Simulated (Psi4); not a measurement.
# Run report: CuCl, geometry relaxation (part 1 of 2)

- system: CuCl, SMILES [Cl][Cu]
- method: B3LYP/def2-SVP, RKS, dispersion D3(BJ) (Psi4 1.11)

The geometry comes from this level: PBE0-D4/def2-TZVP.

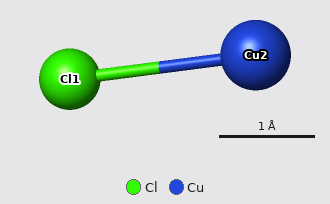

Figure 1. The structure as given in the input (ball-and-stick view, seen at a tilt; atoms are numbered from 1 in the order of the input). Sticks mark near contacts. Bond lengths as drawn: Cl–Cu 2.08 Å.

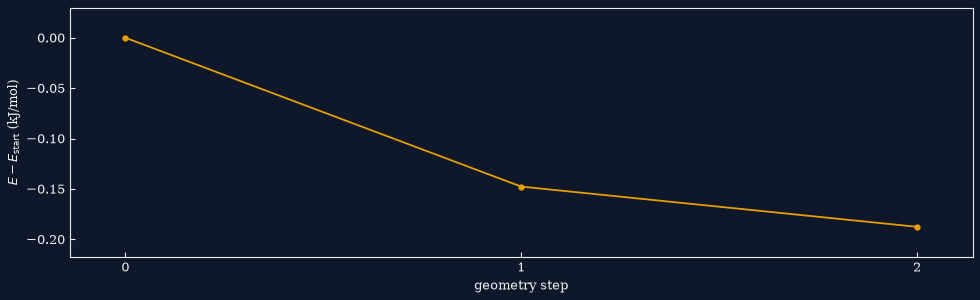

Figure 2. Progress of the relaxation, step by step (steps are counted from 0). After 2 geometry steps the energy has fallen by 0.19 kJ/mol. The largest force component goes from 0.2 to 0.0042 eV/Å. The largest moves after the best rigid fit, 0.008 Å, are those of Cl1 and Cu2. By element the largest moves are Cl 0.008 Å, Cu 0.008 Å. Among the contacts that change: Cl1–Cu2 2.076 → 2.093 Å. (Atoms are counted from 1 in the order of the input.)

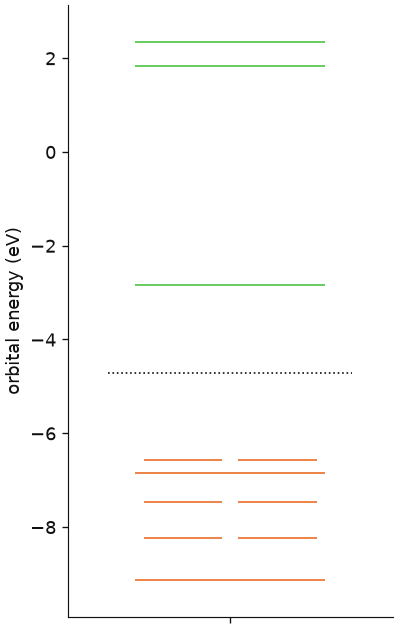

Figure 3. Orbital energies near the frontier; the dotted line parts filled from empty levels, and levels within 0.02 eV of each other stand side by side. Highest filled −6.57 eV, lowest empty −2.84 eV, 3.73 eV apart.

These pictures come from the run below.

The input (run.py):
```python
import psi4

psi4.set_memory('1600 MB')
psi4.set_num_threads(1)
psi4.core.set_output_file('output.dat', False)

with open('clcu.xyz') as f:
    atoms = ''.join(f.readlines()[2:])
molecule = psi4.geometry('0 1\n' + atoms + '')

psi4.set_options({
    'basis': 'def2-SVP',
    'geom_maxiter': 60,
})

e, wfn = psi4.optimize('b3lyp-d3bj2b', return_wfn=True)
print(f'b3lyp-d3bj2b energy: {e:.10f} Eh')
print(molecule.to_string(dtype='xyz', units='Angstrom'))
```

File clcu.xyz:
```
2
ClCu
Cl     0.898300    -0.345200     0.446400
Cu    -0.868800     0.285000    -0.442400
```

Command:
```bash
python run.py
```

Log:
```
gradient() will perform analytic gradient computation.

   => Loading Basis Set <=

    Name: DEF2-SVP
    Role: ORBITAL
    Keyword: BASIS

   => B3LYP-D3(BJ): Empirical Dispersion <=

        s6 =       1.000000
        s8 =       1.988900
        a1 =       0.398100
        a2 =       4.421100

         ---------------------------------------------------------
                                   SCF
                              RKS Reference
                        1 Threads,   1525 MiB Core
         ---------------------------------------------------------

  ==> Geometry <==

    Molecular point group: c2v
    Full point group: C_inf_v

    Geometry (in Angstrom), charge = 0, multiplicity = 1:

       Center              X                  Y                   Z               Mass
    ------------   -----------------  -----------------  -----------------  -----------------
         CL           0.000000000000     0.000000000000     1.334460353147    34.968852682000
         CU          -0.000000000000     0.000000000000    -0.741535766791    62.929597720000

  Running in c2v symmetry.

  Rotational constants: A = ************  B =      0.17401  C =      0.17401 [cm^-1]
  Rotational constants: A = ************  B =   5216.79298  C =   5216.79298 [MHz]
  Nuclear repulsion =  125.667077291083629

  Charge       = 0
  Multiplicity = 1
  Electrons    = 46
  Nalpha       = 23
  Nbeta        = 23

  ==> Algorithm <==

  SCF Algorithm Type is DF.
  DIIS enabled.
  MOM disabled.
  Fractional occupation disabled.
  Guess Type is SAD.
  Energy threshold   = 1.00e-08
  Density threshold  = 1.00e-08
  Integral threshold = 1.00e-12

  ==> Primary Basis <==

  Basis Set: DEF2-SVP
    Blend: DEF2-SVP
    Number of shells: 19
    Number of basis functions: 49
    Number of Cartesian functions: 55
    Spherical Harmonics?: true
    Max angular momentum: 3

  ==> DFT Potential <==

   => LibXC <=

    Version 7.1.2

   => Composite Functional: B3LYP-D3BJ2B <=

    B3LYP-d3bj2b Hyb-GGA Exchange-Correlation Functional

    Deriv               =              1
    GGA                 =           TRUE
    Meta                =          FALSE

    Exchange Hybrid     =           TRUE
    MP2 Hybrid          =          FALSE

   => Exchange Functionals <=

    0.0800   Slater exchange
    0.7200         Becke 88

   => Exact (HF) Exchange <=

    0.2000               HF

   => Correlation Functionals <=

    0.1900   Vosko, Wilk & Nusair (VWN5_RPA)
    0.8100   Lee, Yang & Parr

   => LibXC Density Thresholds  <==

    XC_HYB_GGA_XC_B3LYP:  1.00E-15

   => Molecular Quadrature <=

    Radial Scheme          =       TREUTLER
    Pruning Scheme         =           NONE
    Nuclear Scheme         =       TREUTLER

    Blocking Scheme        =         OCTREE
    BS radius alpha        =              1
    Pruning alpha          =              1
    Radial Points          =             75
    Spherical Points       =            302
    Total Points           =          43559
    Total Blocks           =            427
    Max Points             =            255
    Max Functions          =             48
    Weights Tolerance      =       1.00E-15

   => Loading Basis Set <=

    Name: (DEF2-SVP AUX)
    Role: JKFIT
    Keyword: DF_BASIS_SCF

  ==> Integral Setup <==

  DFHelper Memory: AOs need 0.009 GiB; user supplied 1.073 GiB.
  SCF_SUBTYPE=INCORE selected. In-core MEM_DF algorithm will be used.
  Using in-core AOs.

  ==> MemDFJK: Density-Fitted J/K Matrices <==

    J tasked:                   Yes
    K tasked:                   Yes
    wK tasked:                   No
    Memory [MiB]:              1098
    Algorithm:                 Core
    Schwarz Cutoff:           1E-12
    Mask sparsity (%):       2.4990
    Fitting Condition:        1E-10

   => Auxiliary Basis Set <=

  Basis Set: (DEF2-SVP AUX)
    Blend: DEF2-UNIVERSAL-JKFIT
    Number of shells: 96
    Number of basis functions: 392
    Number of Cartesian functions: 532
    Spherical Harmonics?: true
    Max angular momentum: 6

  Cached 100.0% of DFT collocation blocks in 0.045 [GiB].

  Minimum eigenvalue in the overlap matrix is 3.7340324945E-02.
  Reciprocal condition number of the overlap matrix is 1.2833334195E-02.
    Using symmetric orthogonalization.

  ==> Pre-Iterations <==

  SCF Guess: Superposition of Atomic Densities via on-the-fly atomic UHF (no occupation information).

   -------------------------
    Irrep   Nso     Nmo
   -------------------------
     A1        23      23
     A2         4       4
     B1        11      11
     B2        11      11
   -------------------------
    Total      49      49
   -------------------------

  ==> Iterations <==

                           Total Energy        Delta E     RMS |[F,P]|

   @DF-RKS iter SAD: -2097.71741256477571   -2.09772e+03   0.00000e+00
    Occupation by irrep:
             A1    A2    B1    B2
    DOCC [    13,    0,    5,    5 ]
    NA   [    13,    0,    5,    5 ]
    NB   [    13,    0,    5,    5 ]

   @DF-RKS iter   1: -2098.24772468643459   -5.30312e-01   7.52140e-02 DIIS/ADIIS
    Occupation by irrep:
             A1    A2    B1    B2
    DOCC [    12,    1,    5,    5 ]
    NA   [    12,    1,    5,    5 ]
    NB   [    12,    1,    5,    5 ]

   @DF-RKS iter   2: -2073.41474726168099    2.48330e+01   9.03993e-02 DIIS/ADIIS
   @DF-RKS iter   3: -2100.35144194462737   -2.69367e+01   1.89866e-02 DIIS/ADIIS
   @DF-RKS iter   4: -2100.42199982189823   -7.05579e-02   1.74438e-03 DIIS/ADIIS
   @DF-RKS iter   5: -2100.41887986894562    3.11995e-03   4.58949e-03 DIIS/ADIIS
   @DF-RKS iter   6: -2100.42334546283655   -4.46559e-03   8.04904e-04 DIIS/ADIIS
   @DF-RKS iter   7: -2100.42349262387552   -1.47161e-04   1.65041e-04 DIIS/ADIIS
   @DF-RKS iter   8: -2100.42350772777445   -1.51039e-05   4.94204e-05 DIIS
   @DF-RKS iter   9: -2100.42350827405699   -5.46283e-07   1.15887e-05 DIIS
   @DF-RKS iter  10: -2100.42350830538089   -3.13239e-08   1.92156e-06 DIIS
   @DF-RKS iter  11: -2100.42350830623400   -8.53106e-10   7.02760e-08 DIIS
   @DF-RKS iter  12: -2100.42350830623809   -4.09273e-12   2.61219e-08 DIIS
   @DF-RKS iter  13: -2100.42350830623809    0.00000e+00   7.06520e-10 DIIS
  Energy and wave function converged.

  ==> Post-Iterations <==

   Electrons on quadrature grid:
      Ntotal   =   45.9999922725 ; deviation = -7.727e-06

    Orbital Energies [Eh]
    ---------------------

    Doubly Occupied:

       1A1  -323.025294     2A1  -101.431217     3A1   -38.828413
       4A1   -34.046786     1B2   -34.045549     1B1   -34.045549
       5A1    -9.384754     6A1    -7.151322     2B1    -7.145194
       2B2    -7.145194     7A1    -4.292672     8A1    -2.794104
       3B1    -2.784540     3B2    -2.784540     9A1    -0.736394
      10A1    -0.337369     4B2    -0.304051     4B1    -0.304051
       1A2    -0.274613    11A1    -0.274609    12A1    -0.251254
       5B2    -0.241481     5B1    -0.241481

    Virtual:

      13A1    -0.103601    14A1     0.067448     6B2     0.086546
       6B1     0.086546    15A1     0.236513    16A1     0.593177
      17A1     0.766739     7B1     0.767471     7B2     0.767471
      18A1     0.839209     2A2     0.839217     8B1     0.928685
       8B2     0.928685     3A2     1.039141    19A1     1.039142
      20A1     1.134184     9B2     1.211545     9B1     1.211545
      21A1     1.613859    10B1     5.779665    10B2     5.779665
      22A1     5.783312     4A2     5.783347    23A1     5.790332
      11B2     5.790377    11B1     5.790377

    Final Occupation by Irrep:
             A1    A2    B1    B2
    DOCC [    12,    1,    5,    5 ]
    NA   [    12,    1,    5,    5 ]
    NB   [    12,    1,    5,    5 ]

  @DF-RKS Final Energy: -2100.42350830623809

   => Energetics <=

    Nuclear Repulsion Energy =            125.6670772910836291
    One-Electron Energy =               -3174.1356289711429781
    Two-Electron Energy =                1024.9822788265837517
    DFT Exchange-Correlation Energy =     -76.9350987257397776
    Empirical Dispersion Energy =          -0.0021367270229555
    VV10 Nonlocal Energy =                  0.0000000000000000
    Total Energy =                      -2100.4235083062380909

Computation Completed

Properties will be evaluated at   0.000000,   0.000000,   0.000000 [a0]

Properties computed using the SCF density matrix

 Multipole Moments:

 ------------------------------------------------------------------------------------
     Multipole            Electronic (a.u.)      Nuclear  (a.u.)        Total (a.u.)
 ------------------------------------------------------------------------------------

 L = 1.  Multiply by 2.5417464519 to convert [e a0] to [Debye]
 Dipole X            :          0.0000000            0.0000000            0.0000000
 Dipole Y            :          0.0000000           -0.0000000           -0.0000000
 Dipole Z            :         -4.1739569            2.2323122           -1.9416446
 Magnitude           :                                                    1.9416446

 ------------------------------------------------------------------------------------

	total time  =          3 seconds =       0.05 minutes

         ------------------------------------------------------------
                                   SCF GRAD
         ------------------------------------------------------------

  ==> Geometry <==

    Molecular point group: c2v
    Full point group: C_inf_v

    Geometry (in Angstrom), charge = 0, multiplicity = 1:

       Center              X                  Y                   Z               Mass
    ------------   -----------------  -----------------  -----------------  -----------------
         CL           0.000000000000    -0.000000000000     1.334460353147    34.968852682000
         CU           0.000000000000     0.000000000000    -0.741535766791    62.929597720000

  Nuclear repulsion =  125.667077291083643

  ==> Basis Set <==

  Basis Set: DEF2-SVP
    Blend: DEF2-SVP
    Number of shells: 19
    Number of basis functions: 49
    Number of Cartesian functions: 55
    Spherical Harmonics?: true
    Max angular momentum: 3

  ==> DFJKGrad: Density-Fitted SCF Gradients <==

    Gradient:                    1
    J tasked:                  Yes
    K tasked:                  Yes
    wK tasked:                  No
    Integrals threads:           1
    Memory [MiB]:             1144
    Schwarz Cutoff:          1E-12
    Fitting Condition:       1E-10

   => Auxiliary Basis Set <=

  Basis Set: (DEF2-SVP AUX)
    Blend: DEF2-UNIVERSAL-JKFIT
    Number of shells: 96
    Number of basis functions: 392
    Number of Cartesian functions: 532
    Spherical Harmonics?: true
    Max angular momentum: 6

   => Molecular Quadrature <=

    Radial Scheme          =       TREUTLER
    Pruning Scheme         =           NONE
    Nuclear Scheme         =       TREUTLER

    Blocking Scheme        =         OCTREE
    BS radius alpha        =              1
    Pruning alpha          =              1
    Radial Points          =             75
    Spherical Points       =            302
    Total Points           =          43559
    Total Blocks           =            427
    Max Points             =            255
    Max Functions          =             48
    Weights Tolerance      =       1.00E-15

  -Total Gradient:
     Atom            X                  Y                   Z
    ------   -----------------  -----------------  -----------------
       1       -0.000000000000    -0.000000000000    -0.004616184796
       2        0.000000000000     0.000000000000     0.004581283334

	total time  =          1 seconds =       0.02 minutes

    			-----------------------------------------

    			 OPTKING 3.0: for geometry optimizations

    			        with contributions from

    			-----------------------------------------

	                            ===> Fragment 1 <==

	 Z (Atomic Numbers)          Masses                          Geom
	      17.000000            34.968853          0.00000000 -0.00000000  2.52176459
	      29.000000            62.929598          0.00000000  0.00000000 -1.40129951

	 - Coordinate -           - BOHR/RAD -       - ANG/DEG -
	 R(1,2)           =         3.923064           2.075996

	        --- Internal Coordinate Step in ANG or DEG, aJ/ANG or AJ/DEG ---
	-------------------------------------------------------------------------------
	           Coordinate      Previous         Force          Change          New
	           ----------      --------        ------          ------        ------
	               R(1,2)       2.07600        0.03789        0.00896       2.08495
	-------------------------------------------------------------------------------

	                                 ==> Convergence Check <==

	Measures of convergence in internal coordinates in au.

	Criteria marked as inactive (o), active & met (*), and active & unmet ( ).

	----------------------------------------------------------------------------------------------~
	   Step    Total Energy     Delta E     Max Force     RMS Force      Max Disp      RMS Disp   ~
	----------------------------------------------------------------------------------------------~
	  Convergence Criteria     1.00e-06 *    3.00e-04 *             o    1.20e-03 *             o~
	----------------------------------------------------------------------------------------------~
	     1   -2100.42350831   -2.10e+03      4.60e-03      4.60e-03 o    1.69e-02      1.69e-02 o  ~
	----------------------------------------------------------------------------------------------

Next Geometry in Ang
	Fragment 1 (Ang)

	   Cl   0.0000000000  -0.0000000000   1.3389386479
	   Cu   0.0000000000   0.0000000000  -0.7460140615

    Structure for next step:
    Molecular point group: c2v
    Full point group: C_inf_v

    Geometry (in Angstrom), charge = 0, multiplicity = 1:

    CL          -0.000000000000     0.000000000000     1.340217692223
    CU           0.000000000000     0.000000000000    -0.744735017212

gradient() will perform analytic gradient computation.

  ==> Geometry <==

    Molecular point group: c2v
    Full point group: C_inf_v

    Geometry (in Angstrom), charge = 0, multiplicity = 1:

       Center              X                  Y                   Z               Mass
    ------------   -----------------  -----------------  -----------------  -----------------
         CL           0.000000000000     0.000000000000     1.340217692223    34.968852682000
         CU           0.000000000000    -0.000000000000    -0.744735017212    62.929597720000

  Running in c2v symmetry.

  Rotational constants: A = ************  B =      0.17252  C =      0.17252 [cm^-1]
  Rotational constants: A = ************  B =   5172.06841  C =   5172.06841 [MHz]
  Nuclear repulsion =  125.127233668037277
```

Run time: the Psi4 run behind this (2 atoms in its input) needed 11 s (wall time) on one thread of AMD EPYC 7R43 (Zen 3). The host was shared, so the time is rough.
